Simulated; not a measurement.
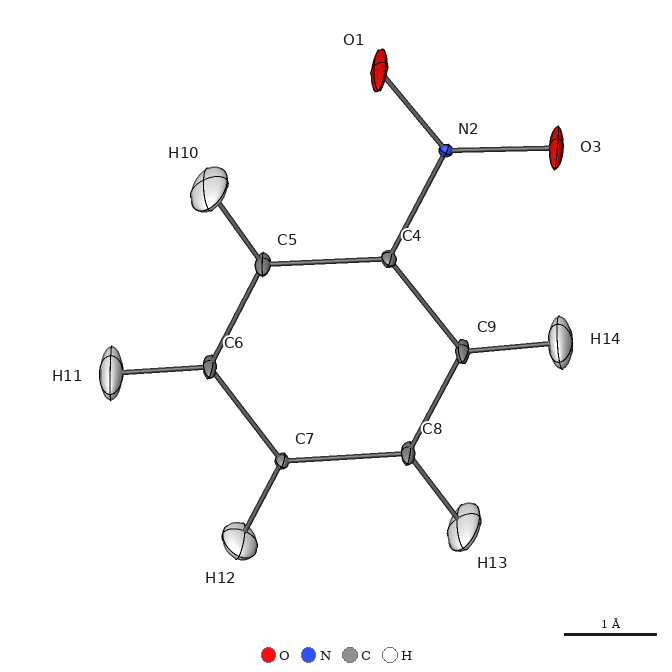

Displacement ellipsoids at the 50 % level, from the internal vibrations of the free molecule (harmonic, no overall translation or rotation; no half-axis is drawn under 0.075 Å). Vibrations computed with RKS PBE0-D4/def2-TZVP. Temperature: 600 K.

Which atom moves most?

H11, H13, with U_eq = 0.0477 Å².

Does H11 move more along its bond or across it?

Across it: the root-mean-square amplitude is 0.082 Å along the bond and up to 0.343 Å across, since bending and torsion are softer than stretching.

List U_eq and the three principal root-mean-square amplitudes for each kind of atom.

| atom | U_eq (Å²) | rms amplitudes (Å) |
| --- | --- | --- |
| O1, O3 | 0.0380 | 0.034, 0.073, 0.328 |
| N2 | 0.0015 | 0.033, 0.041, 0.043 |
| C4 | 0.0053 | 0.038, 0.054, 0.107 |
| C5, C9 | 0.0114 | 0.043, 0.054, 0.172 |
| C6, C8 | 0.0109 | 0.040, 0.050, 0.169 |
| C7 | 0.0045 | 0.040, 0.050, 0.096 |
| H10, H14 | 0.0427 | 0.083, 0.145, 0.317 |
| H11, H13 | 0.0477 | 0.082, 0.137, 0.343 |
| H12 | 0.0286 | 0.086, 0.132, 0.247 |

Time and hardware: the PBE0-D4/def2-TZVP vibrational analysis behind this (14 atoms in its input) took 3.4 min of wall time on one NVIDIA H100 GPU, with 2 threads of AMD EPYC 7R13. The host and GPU were shared, and the program was a development build.
